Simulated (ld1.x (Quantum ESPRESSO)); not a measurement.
# A TM potential for Ce, from input to tests

Task: generate the file, and judge it by its errors in other configurations, its logarithmic derivatives, its ghosts and its cutoff.

Program: ld1.x (Quantum ESPRESSO) 7.5. Reference atom: PBEsol, scalar-relativistic, spherical and spin-unpolarised. All values are calculated.

## 1. Settings

Typed settings, in words:

* element: cerium (Ce, Z = 58)
* type: norm-conserving Troullier–Martins (Kleinman–Bylander form)
* frozen core: [Kr] 4d10
* valence charge: 12
* reference configuration: 4f1 5s2 5p6 5d1 6s2 6p0
* partial waves: 5s (bound): rc 2.40 bohr; 5d (bound): rc 2.85 bohr; 4f (bound): rc 1.25 bohr; 5p (bound): rc 2.05 bohr
* occupied shells without a wave: 6s
* local potential: the p channel
* core correction: a·sin(br)/r model core inside 1.05 bohr

The nodes and maxima of the atom's own shells, from an earlier all-electron run, set the scale for the radii.

All-electron outer shells of the reference configuration (PBEsol, scalar-relativistic, ld1.x):

```csv
shell,level (eV),outermost node (bohr),outermost maximum (bohr)
4p,-210.81,0.33,0.62
4d,-110.40,0.31,0.66
5s,-40.61,0.75,1.37
5p,-23.22,0.81,1.55
4f,-5.42,–,0.71
6s,-3.77,1.82,3.72
5d,-3.07,0.92,2.18
6p,-1.33,2.15,4.84
```

## 2. Generation

Input file Ce.in:

```
 &input
   title='Ce', zed=58., rel=1, dft='PBESOL', iswitch=3,
   config='[Xe] 4f1 5d1 6s2 6p0',
   nld=4, rlderiv=3.10, eminld=-5.0, emaxld=5.0, deld=0.02
 /
 &inputp
   pseudotype=2, tm=.true., lloc=1,
   nlcc=.true., rcore=1.05,
   file_pseudopw='Ce.UPF', file_wfcaegen='ae.wfc', file_wfcncgen='nc.wfc', file_beta='beta', file_chi='chi'
 /
4
5S  1  0   2.00   0.00  2.40  2.40  0.0
5D  3  2   1.00   0.00  2.85  2.85  0.0
4F  4  3   1.00   0.00  1.25  1.25  0.0
5P  2  1   6.00   0.00  2.05  2.05  0.0
 &test
   configts(1)='4f1 5s2 5p6 5d1 6s2 6p0'
 /
```

Command:

```sh
$ ld1.x < Ce.in > Ce.out
```

What the program wrote to Ce.out (without the banner and most projector matrices):

```text
     Program LD1 v.7.5
     --------------------------- All-electron run ----------------------------

     Ce
     scalar relativistic calculation

     atomic number is 58.00
     dft =PBESOL   lsd =0 sic =0 latt =0  beta=0.20 tr2=1.0E-14
     Exchange-correlation= PBESOL
                           (   1   4  10   8   0   0   0)
     mesh =1255 r(mesh) = 100.94310 a.u. xmin = -7.00 dx = 0.01250
     1 Ry =  13.60569312 eV, c = 137.03599908

     n l     nl                  e(Ry)          e(Ha)          e(eV)
     1 0     1S 1( 2.00)     -2958.5321     -1479.2660    -40252.8793
     2 0     2S 1( 2.00)      -473.7268      -236.8634     -6445.3818
     2 1     2P 1( 6.00)      -424.3235      -212.1617     -5773.2149
     3 0     3S 1( 2.00)      -101.9939       -50.9970     -1387.6982
     3 1     3P 1( 6.00)       -86.2843       -43.1422     -1173.9581
     4 0     4S 1( 2.00)       -20.6234       -10.3117      -280.5954
     4 1     4P 1( 6.00)       -15.4944        -7.7472      -210.8116
     3 2     3D 1(10.00)       -63.9573       -31.9787      -870.1839
     5 0     5S 1( 2.00)        -2.9850        -1.4925       -40.6124
     5 1     5P 1( 6.00)        -1.7070        -0.8535       -23.2247
     4 2     4D 1(10.00)        -8.1141        -4.0570      -110.3976
     4 3     4F 1( 1.00)        -0.3986        -0.1993        -5.4230
     5 2     5D 1( 1.00)        -0.2259        -0.1129        -3.0729
     6 0     6S 1( 2.00)        -0.2771        -0.1385        -3.7700
     6 1     6P 1( 0.00)        -0.0981        -0.0490        -1.3343

     final scf error:  4.6E-15 reached in  33 iterations

     Etot =  -17714.199227 Ry,   -8857.099613 Ha, -241013.958599 eV

     Ekin =   18774.876863 Ry,    9387.438431 Ha,  255445.213020 eV
     Encl =  -42917.060085 Ry,  -21458.530043 Ha, -583916.349258 eV
     Eh   =    6839.617506 Ry,    3419.808753 Ha,   93057.736867 eV
     Exc  =    -411.633511 Ry,    -205.816755 Ha,   -5600.559228 eV

     normalization and overlap integrals

     s(1S/1S) =  1.000000  <r> =   0.0246  <r2> =    0.0008  r(max) =   0.0158
     s(2S/2S) =  1.000000  <r> =   0.1052  <r2> =    0.0131  r(max) =   0.0887
     s(2P/2P) =  1.000000  <r> =   0.0924  <r2> =    0.0104  r(max) =   0.0717
     s(3S/3S) =  1.000000  <r> =   0.2788  <r2> =    0.0888  r(max) =   0.2534
     s(3P/3P) =  1.000000  <r> =   0.2768  <r2> =    0.0888  r(max) =   0.2502
     s(4S/4S) =  1.000000  <r> =   0.6375  <r2> =    0.4584  r(max) =   0.5928
     s(4P/4P) =  1.000000  <r> =   0.6750  <r2> =    0.5180  r(max) =   0.6154
     s(3D/3D) =  1.000000  <r> =   0.2537  <r2> =    0.0758  r(max) =   0.2049
     s(5S/5S) =  1.000000  <r> =   1.5165  <r2> =    2.5839  r(max) =   1.3697
     s(5P/5P) =  1.000000  <r> =   1.7596  <r2> =    3.5105  r(max) =   1.5520
     s(4D/4D) =  1.000000  <r> =   0.7445  <r2> =    0.6428  r(max) =   0.6551
     s(4F/4F) =  1.000000  <r> =   1.1046  <r2> =    1.6254  r(max) =   0.7061
     s(5D/5D) =  1.000000  <r> =   2.9501  <r2> =   10.5232  r(max) =   2.1751
     s(6S/6S) =  1.000000  <r> =   4.3238  <r2> =   21.1457  r(max) =   3.7231
     s(6P/6P) =  1.000000  <r> =   5.8520  <r2> =   39.2808  r(max) =   4.8407

     ------------------------ End of All-electron run ------------------------

     --------------------- Generating NC pseudopotential ---------------------

      Generating local pot.: lloc=1, matching radius rcloc =   2.0500

      Computing core charge for nlcc:

       r > 1.05 : true rho core
       r < 1.05 : rho core = a sin(br)/r    a=  19.73  b=   2.55

      Integrated core pseudo-charge :  12.43

      Wfc   5S  rcut= 2.374  Using Troullier-Martins method

      Wfc   5D  rcut= 2.828  Using Troullier-Martins method

      Wfc   4F  rcut= 1.239  Using Troullier-Martins method

     ------------------- End of pseudopotential generation -------------------

     [... the all-electron block is printed once more ...]


     Computing logarithmic derivative in   3.10597

       Warning: n=4, l=3 expected 0 nodes, found 1
       Setting wfc to zero for this iteration
       (This warning will only be printed once per wavefunction)

       Warning: n=1, l=0 expected 0 nodes, found 1
       Setting wfc to zero for this iteration
       (This warning will only be printed once per wavefunction)

       Warning: n=3, l=1 expected 1 nodes, found 0
       Setting wfc to zero for this iteration
       (This warning will only be printed once per wavefunction)

     Computing logarithmic derivative in   3.10597
     Computing the partial wave expansion
     R is outside the sphere for l=    0 j= 0.00
       no projector for channel:   1
     R is outside the sphere for l=    2 j= 0.00
     R is outside the sphere for l=    3 j= 0.00

     ---------------------- Testing the pseudopotential ----------------------

     Ce
     scalar relativistic calculation

     atomic number is 58.00   valence charge is 12.00
     dft =PBESOL   lsd =0 sic =0 latt =0  beta=0.20 tr2=1.0E-14
     mesh =1255 r(mesh) = 100.94310 xmin = -7.00 dx = 0.01250

     n l     nl             e AE (Ry)        e PS (Ry)    De AE-PS (Ry)
     4 3     4F   1( 1.00)       -0.39859       -0.39855       -0.00004
     1 0     5S   1( 2.00)       -2.98496       -2.98496       -0.00000
     2 1     5P   1( 6.00)       -1.70699       -1.70699        0.00001
     3 2     5D   1( 1.00)       -0.22586       -0.22586        0.00000
     2 0     6S   1( 2.00)       -0.27709       -0.32338        0.04629  !
     3 1     6P   1( 0.00)       -0.09807       -0.09807        0.00000

     eps = 4.6E-15  iter = 18

     Etot =  -17714.199227 Ry,   -8857.099613 Ha, -241013.958599 eV
     Etotps =   -99.718441 Ry,     -49.859220 Ha,   -1356.738505 eV

     Ekin =      37.047854 Ry,      18.523927 Ha,     504.061734 eV
     Encl =    -149.239244 Ry,     -74.619622 Ha,   -2030.503359 eV
     Ehrt =      64.157496 Ry,      32.078748 Ha,     872.907199 eV
     Ecxc =     -33.306291 Ry,     -16.653146 Ha,    -453.155181 eV
     (Ecc =     -20.153876 Ry,     -10.076938 Ha,    -274.207459 eV)
     Epseu=     -18.378255 Ry,      -9.189128 Ha,    -250.048898 eV

     ---------------------- End of pseudopotential test ----------------------
```

Run time: 2.3 s. Hardware: 1 thread, shared host. This counts the later configuration tests of the new file too.

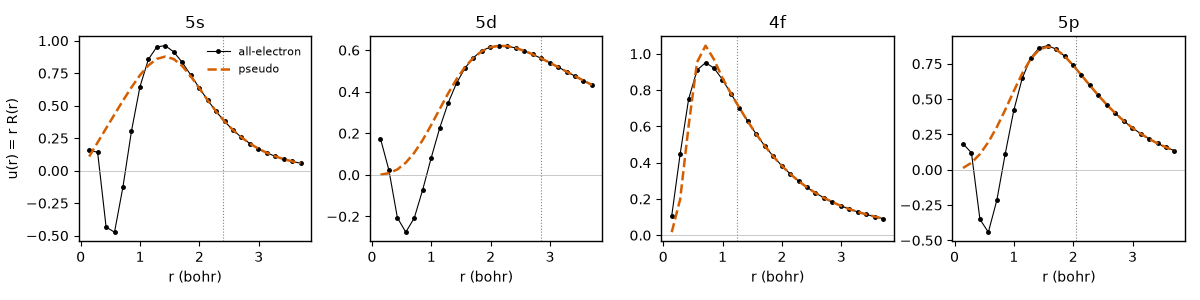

All-electron and pseudo partial waves (5s, 5d, 4f, 5p), with the matching radii dotted. The curves join 26 sampled radii, too few to resolve the innermost nodes.

## 3. Transferability test

Input file Ce.test.in:

```
 &input
   title='Ce', zed=58., rel=1, dft='PBESOL', iswitch=2,
   config='[Xe] 4f1 5d1 6s2 6p0'
 /
 &test
   file_pseudo='Ce.UPF', nconf=8,
   configts(1)='4f1 5s2 5p6 5d1 6s2 6p0',
   configts(2)='4f1 5s2 5p6 5d1 6s1 6p0',
   configts(3)='4f1 5s2 5p6 5d1 6s0 6p0',
   configts(4)='4f1 5s2 5p6 5d0 6s0 6p0',
   configts(5)='4f1 5s2 5p6 5d0 6s2 6p1',
   configts(6)='4f2 5s2 5p6 5d0 6s1 6p0',
   configts(7)='4f1 5s2 5p6 5d2 6s1 6p0',
   configts(8)='4f0 5s2 5p6 5d2 6s1 6p0'
 /
```

Command:

```sh
$ ld1.x < Ce.test.in > Ce.test.out
```

Ce.test.out, the pseudopotential blocks, each with the warnings that came before it:

```text
     Warning: n=1, l=0 expected 0 nodes, found 1
     Warning: n=3, l=1 expected 1 nodes, found 0
     Warning: n=4, l=3 expected 0 nodes, found 1
     ---------------------- Testing the pseudopotential ----------------------

     Ce
     scalar relativistic calculation

     atomic number is 58.00   valence charge is 12.00
     dft =PBESOL   lsd =0 sic =0 latt =0  beta=0.20 tr2=1.0E-14
     mesh =1255 r(mesh) = 100.94310 xmin = -7.00 dx = 0.01250

     n l     nl             e AE (Ry)        e PS (Ry)    De AE-PS (Ry)
     4 3     4F   1( 1.00)       -0.39859       -0.39855       -0.00004
     1 0     5S   1( 2.00)       -2.98496       -2.98496       -0.00000
     2 1     5P   1( 6.00)       -1.70699       -1.70699        0.00001
     3 2     5D   1( 1.00)       -0.22586       -0.22586        0.00000
     2 0     6S   1( 2.00)       -0.27709       -0.32338        0.04629  !
     3 1     6P   1( 0.00)       -0.09807       -0.09807        0.00000

     eps = 5.9E-15  iter = 17

     Etot =  -17714.199227 Ry,   -8857.099613 Ha, -241013.958600 eV
     Etotps =   -99.718441 Ry,     -49.859220 Ha,   -1356.738507 eV

     Ekin =      37.047854 Ry,      18.523927 Ha,     504.061730 eV
     Encl =    -149.239244 Ry,     -74.619622 Ha,   -2030.503358 eV
     Ehrt =      64.157496 Ry,      32.078748 Ha,     872.907198 eV
     Ecxc =     -33.306291 Ry,     -16.653146 Ha,    -453.155181 eV
     (Ecc =     -20.153876 Ry,     -10.076938 Ha,    -274.207459 eV)
     Epseu=     -18.378255 Ry,      -9.189127 Ha,    -250.048896 eV

     ---------------------- End of pseudopotential test ----------------------

     ---------------------- Testing the pseudopotential ----------------------

     Ce
     [...]
     n l     nl             e AE (Ry)        e PS (Ry)    De AE-PS (Ry)
     4 3     4F   1( 1.00)       -0.83377       -0.89137        0.05761  !
     1 0     5S   1( 2.00)       -3.42029       -3.47004        0.04976  !
     2 1     5P   1( 6.00)       -2.14109       -2.18580        0.04471  !
     3 2     5D   1( 1.00)       -0.63096       -0.66931        0.03835  !
     2 0     6S   1( 1.00)       -0.62599       -0.72695        0.10096  !
     3 1     6P   1( 0.00)       -0.39981       -0.39981        0.00000

     eps = 7.0E-15  iter = 11

     Etot =  -17713.750676 Ry,   -8856.875338 Ha, -241007.855756 eV
     Etotps =   -99.197917 Ry,     -49.598958 Ha,   -1349.656413 eV
     dEtot_ae =       0.448551 Ry
     dEtot_ps =       0.520524 Ry,   Delta E=      -0.071973 Ry

     [...]
     ---------------------- End of pseudopotential test ----------------------

     ---------------------- Testing the pseudopotential ----------------------

     Ce
     [...]
     n l     nl             e AE (Ry)        e PS (Ry)    De AE-PS (Ry)
     4 3     4F   1( 1.00)       -1.33911       -1.47027        0.13116  !
     1 0     5S   1( 2.00)       -3.92501       -4.03454        0.10953  !
     2 1     5P   1( 6.00)       -2.64163       -2.73850        0.09687  !
     3 2     5D   1( 1.00)       -1.08906       -1.17455        0.08550  !
     2 0     6S   1( 0.00)       -1.00138       -1.17885        0.17748  !
     3 1     6P   1( 0.00)       -0.72863       -0.21987       -0.50876  !

     eps = 3.7E-15  iter = 10

     Etot =  -17712.939444 Ry,   -8856.469722 Ha, -240996.818376 eV
     Etotps =   -98.248497 Ry,     -49.124248 Ha,   -1336.738898 eV
     dEtot_ae =       1.259783 Ry
     dEtot_ps =       1.469944 Ry,   Delta E=      -0.210161 Ry

     [...]
     ---------------------- End of pseudopotential test ----------------------

     ---------------------- Testing the pseudopotential ----------------------

     Ce
     [...]
     n l     nl             e AE (Ry)        e PS (Ry)    De AE-PS (Ry)
     4 3     4F   1( 1.00)       -2.10925       -2.23636        0.12711  !
     1 0     5S   1( 2.00)       -4.68301       -4.79422        0.11121  !
     2 1     5P   1( 6.00)       -3.37682       -3.47829        0.10147  !
     3 2     5D   1( 0.00)       -1.73585       -1.83068        0.09483  !
     2 0     6S   1( 0.00)       -1.50786       -1.74014        0.23228  !
     3 1     6P   1( 0.00)       -1.17120       -0.69516       -0.47604  !

     eps = 9.4E-15  iter = 10

     Etot =  -17711.532899 Ry,   -8855.766449 Ha, -240977.681355 eV
     Etotps =   -96.751523 Ry,     -48.375762 Ha,   -1316.371533 eV
     dEtot_ae =       2.666328 Ry
     dEtot_ps =       2.966918 Ry,   Delta E=      -0.300590 Ry

     [...]
     ---------------------- End of pseudopotential test ----------------------

     BEWARE! Errors in PS-KS equations
     ---------------------- Testing the pseudopotential ----------------------

     Ce
     [...]
     n l     nl             e AE (Ry)        e PS (Ry)    De AE-PS (Ry)
     4 3     4F   1( 1.00)       -0.62318       -0.98470        0.36152  !
     1 0     5S   1( 2.00)       -3.20679       -3.57822        0.37143  !
     2 1     5P   1( 6.00)       -1.91565       -2.29240        0.37675  !
     3 2     5D   1( 0.00)       -0.37445       -0.48679        0.11234  !
     2 0     6S   1( 2.00)       -0.36630       -0.77474        0.40844  !
     3 1     6P   1( 1.00)       -0.15963       -0.15963        0.00000

     eps = 2.5E-15  iter = 21

     Etot =  -17714.028910 Ry,   -8857.014455 Ha, -241011.641325 eV
     Etotps =   -99.400765 Ry,     -49.700383 Ha,   -1352.416307 eV
     dEtot_ae =       0.170317 Ry
     dEtot_ps =       0.317676 Ry,   Delta E=      -0.147359 Ry

     [...]
     ---------------------- End of pseudopotential test ----------------------

     ---------------------- Testing the pseudopotential ----------------------

     Ce
     [...]
     n l     nl             e AE (Ry)        e PS (Ry)    De AE-PS (Ry)
     4 3     4F   1( 2.00)       -0.46364       -0.51076        0.04712  !
     1 0     5S   1( 2.00)       -3.18291       -3.22429        0.04138  !
     2 1     5P   1( 6.00)       -1.95101       -2.01226        0.06125  !
     3 2     5D   1( 0.00)       -0.54040       -0.59445        0.05405  !
     2 0     6S   1( 1.00)       -0.58483       -0.67117        0.08633  !
     3 1     6P   1( 0.00)       -0.37682       -0.37682        0.00000

     eps = 6.0E-15  iter = 11

     Etot =  -17713.808153 Ry,   -8856.904077 Ha, -241008.637771 eV
     Etotps =   -99.257982 Ry,     -49.628991 Ha,   -1350.473637 eV
     dEtot_ae =       0.391074 Ry
     dEtot_ps =       0.460459 Ry,   Delta E=      -0.069386 Ry

     [...]
     ---------------------- End of pseudopotential test ----------------------

     ---------------------- Testing the pseudopotential ----------------------

     Ce
     [...]
     n l     nl             e AE (Ry)        e PS (Ry)    De AE-PS (Ry)
     4 3     4F   1( 1.00)       -0.28180       -0.33234        0.05054  !
     1 0     5S   1( 2.00)       -2.86828       -2.90619        0.03791  !
     2 1     5P   1( 6.00)       -1.59879       -1.62876        0.02997  !
     3 2     5D   1( 2.00)       -0.15616       -0.17525        0.01909  !
     2 0     6S   1( 1.00)       -0.23685       -0.29407        0.05723  !
     3 1     6P   1( 0.00)       -0.07611       -0.07611        0.00000

     eps = 8.8E-15  iter = 19

     Etot =  -17714.132608 Ry,   -8857.066304 Ha, -241013.052204 eV
     Etotps =   -99.609797 Ry,     -49.804899 Ha,   -1355.260336 eV
     dEtot_ae =       0.066619 Ry
     dEtot_ps =       0.108644 Ry,   Delta E=      -0.042025 Ry

     [...]
     ---------------------- End of pseudopotential test ----------------------

     ---------------------- Testing the pseudopotential ----------------------

     Ce
     [...]
     n l     nl             e AE (Ry)        e PS (Ry)    De AE-PS (Ry)
     4 3     4F   1( 0.00)       -1.29007       -1.35389        0.06382  !
     1 0     5S   1( 2.00)       -3.67397       -3.74570        0.07173  !
     2 1     5P   1( 6.00)       -2.34114       -2.36817        0.02704  !
     3 2     5D   1( 2.00)       -0.72451       -0.74451        0.01999  !
     2 0     6S   1( 1.00)       -0.66042       -0.79179        0.13137  !
     3 1     6P   1( 0.00)       -0.41779       -0.12534       -0.29245  !

     eps = 4.1E-15  iter = 19

     Etot =  -17713.368646 Ry,   -8856.684323 Ha, -241002.657969 eV
     Etotps =   -98.786940 Ry,     -49.393470 Ha,   -1344.064795 eV
     dEtot_ae =       0.830581 Ry
     dEtot_ps =       0.931501 Ry,   Delta E=      -0.100920 Ry

     [...]
     ---------------------- End of pseudopotential test ----------------------
```

1 test gave no usable energy difference (4f1 5s2 5p6 5d0 6s2 6p1).

Excitation and ionisation energies from 4f1 5s2 5p6 5d1 6s2 6p0, with the error of the potential.

```tsv
valence configuration	charge	ΔE all-electron (eV)	error AE − PS (meV)
4f1 5s2 5p6 5d1 6s1 6p0	+1	6.103	-979
4f1 5s2 5p6 5d1 6s0 6p0	+2	17.140	-2859
4f1 5s2 5p6 5d0 6s0 6p0	+3	36.277	-4090
4f2 5s2 5p6 5d0 6s1 6p0	+1	5.321	-944
4f1 5s2 5p6 5d2 6s1 6p0	0	0.906	-572
4f0 5s2 5p6 5d2 6s1 6p0	+1	11.301	-1373
```

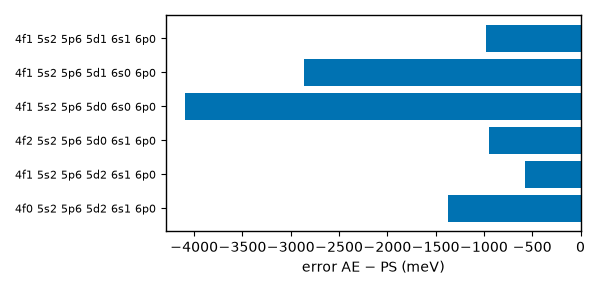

Error of the potential in each test configuration.

## 4. Logarithmic derivatives

Taken from the files of the generation run. The phase is arctan(r·u′/u) with u = r·R, unwrapped, with energies in Ry. A pole is an energy at which the radial function vanishes at the test radius. The pseudo phase is shifted by a multiple of π to meet the all-electron one at the reference energy. Levels narrower than the energy grid can be missing from the poles. The last column is the largest difference on the grid between −1 and +1 Ry.

| channel | radius (bohr) | reference (Ry) | poles AE | poles PS | window around the reference with phases within 0.05 rad (Ry) | largest difference near zero (rad) |
| --- | --- | --- | --- | --- | --- | --- |
| s | 3.11 | -2.98 | -2.92, 2.47 | -2.92, 1.51 | below -0.9 | 0.696 |
| p | 3.11 | -1.71 | -1.53, 3.63 | -1.53, 3.31 | below 0.5 | 0.170 |
| d | 3.11 | -0.23 | 0.50 | 0.50 | below 2.3 | 0.002 |
| f | 3.11 | -0.40 | -0.36, 3.02 | -0.35, 3.27 | below 1.0 | 0.048 |

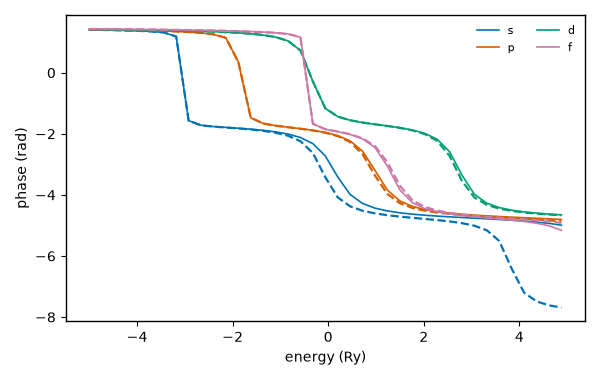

All-electron (solid) and pseudo (dashed) phases against energy.

## 5. Plane-wave convergence, by spherical Bessel functions

A separate test, outside the generator: the pseudo-atom's Hamiltonian at the reference potential is diagonalised in spherical Bessel functions j_l(qr) that vanish at 20 bohr, with q² up to the cutoff.

All-electron valence levels (Ry): 5s -2.9850, 6s -0.2771, 5d -0.2259, 4f -0.3986, 5p -1.7070, 6p -0.0981. The lowest levels of each channel (Ry) by cutoff; the last column sums, over occupied levels, occupation times the distance from the level at 400 Ry. A positive value at high cutoff is not a bound level.

```
cutoff (Ry)     s #1     s #2     d #1     f #1     p #1     p #2  Σ f·Δε (mRy)
          8  -2.9324  -0.3130  -0.2059   0.0924  -1.6667  -0.0958         878.9
         15  -2.9799  -0.3189  -0.2256   0.0924  -1.6837  -0.0977         650.4
         25  -2.9827  -0.3229  -0.2258   0.0924  -1.7052  -0.0993         507.0
         40  -2.9849  -0.3232  -0.2259   0.0924  -1.7062  -0.0994         496.0
         55  -2.9849  -0.3234  -0.2259   0.0924  -1.7069  -0.0995         491.2
         70  -2.9850  -0.3234  -0.2259   0.0923  -1.7070  -0.0995         491.0
        100  -2.9850  -0.3234  -0.2259   0.0916  -1.7070  -0.0995         490.1
        140  -2.9850  -0.3234  -0.2259  -0.2902  -1.7070  -0.0995         108.4
        180  -2.9850  -0.3234  -0.2259  -0.3897  -1.7070  -0.0995           8.8
        200  -2.9850  -0.3234  -0.2259  -0.3967  -1.7070  -0.0995           1.8
        230  -2.9850  -0.3234  -0.2259  -0.3983  -1.7070  -0.0995           0.2
        300  -2.9850  -0.3234  -0.2259  -0.3984  -1.7070  -0.0995           0.1
        400  -2.9850  -0.3234  -0.2259  -0.3985  -1.7070  -0.0995           0.0
```

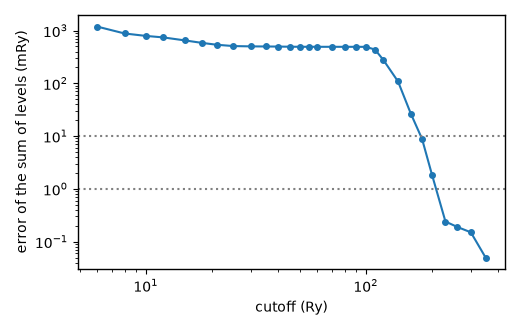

Occupation-weighted error of the valence levels against the cutoff; the dotted lines mark 10 and 1 mRy.

The sum stays within 10 mRy from 180 Ry and within 1 mRy from 230 Ry. The sum leaves out empty levels, which can need more. Ghost test: no level below the all-electron spectrum of its channel (s, d, f, p tested).

## 6. Results

| quantity | value |
| --- | --- |
| cutoffs for 10 and 1 mRy, occupied levels | 180 Ry and 230 Ry |
| bound ghosts | none found |
| largest miss of a reference level | 630 meV (6s) |
| largest test error (AE − PS) | -4090 meV, for 4f1 5s2 5p6 5d0 6s0 6p0 (1 test unsolved) |
| largest phase difference near zero energy, channels read | 0.696 rad |

Already in the reference configuration the 6s level is off by 630 meV; it has no partial wave or projector of its own. By total energies transferability is poor: the largest error is 4090 meV on 36.3 eV, for 4f1 5s2 5p6 5d0 6s0 6p0. Of the tests 1 gave no usable energy difference, which is a warning in itself. By its cutoff, 180 Ry for the looser tolerance, it is very hard. The slowest occupied level is 4f: taken alone it needs 230 Ry to come within 1 mRy, against 40 Ry for 5p. It is free of bound ghosts as far as tested. Near zero energy the largest phase difference among the channels read is 0.70 rad, in the s channel. In the s channel the atom's pole at 2.47 Ry sits lower, at 1.51 Ry, in the pseudo curve. These are tests on the free atom; a crystal test is still owed.
